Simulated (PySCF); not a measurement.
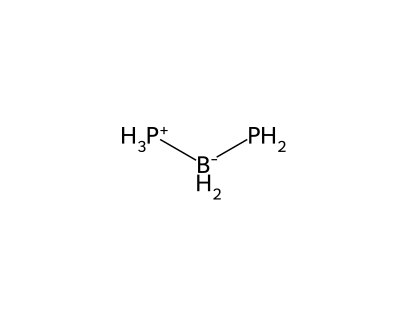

The drawing above gives the connectivity. The computed structure is the end point of a PBE0-D3(BJ)/def2-SVP optimisation. No frequency run is at hand to confirm it as a minimum.

What does the molecule look like in three dimensions?

Formula BH₇P₂. As SMILES it reads `P[BH2-][PH3+]`. It has no ring. Among its groups: B–H bond. The point group is C1. Coordination: 1 P trigonal pyramidal; 1 B tetrahedral; 1 P tetrahedral.

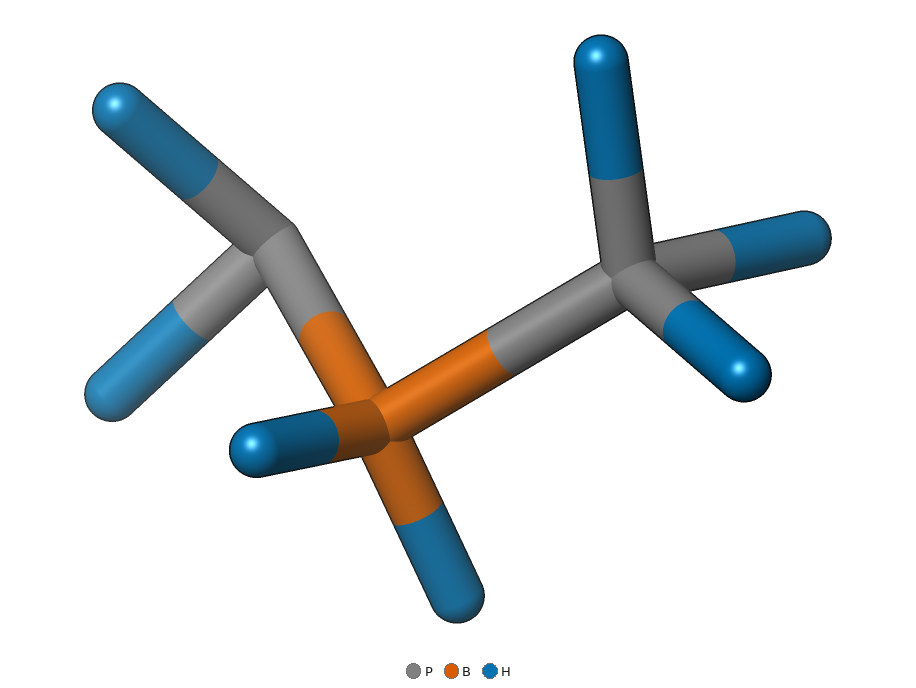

The PBE0-D3(BJ)/def2-SVP geometry optimisation behind this (10 atoms in its input) took 39 s on one thread (processor not recorded).
